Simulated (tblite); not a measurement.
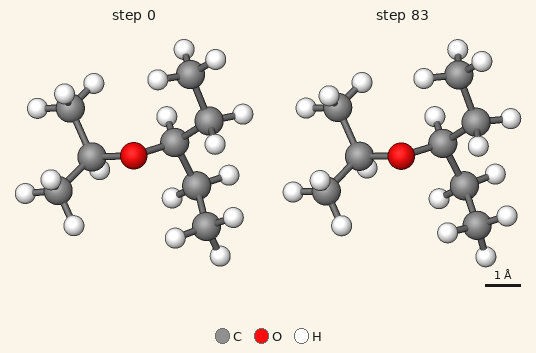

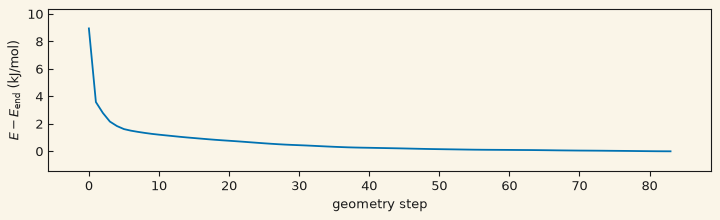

First and last geometry of a relaxation of C₈H₁₈O, with the history of the run. A ball-and-stick model, seen at a tilt.

The calculation used GFN2-xTB geometry optimisation, gas phase (tblite). 

### What do the curves and the structures tell?

It converged. Over 83 geometry steps the energy falls by 8.95 kJ/mol. An H atom moves most after the best rigid fit: 0.24 Å. Largest moves by element: H 0.24 Å, C 0.09 Å, O 0.02 Å. Among the contacts that change: C–H 1.083 → 1.102 Å, C–C 1.559 → 1.540 Å, C–O 1.435 → 1.417 Å, C–C 1.541 → 1.523 Å. Among the angles between lasting bonds that change: C–C–H 111.5° → 108.0°, H–C–H 105.3° → 108.5°, C–C–H 106.4° → 109.1°.
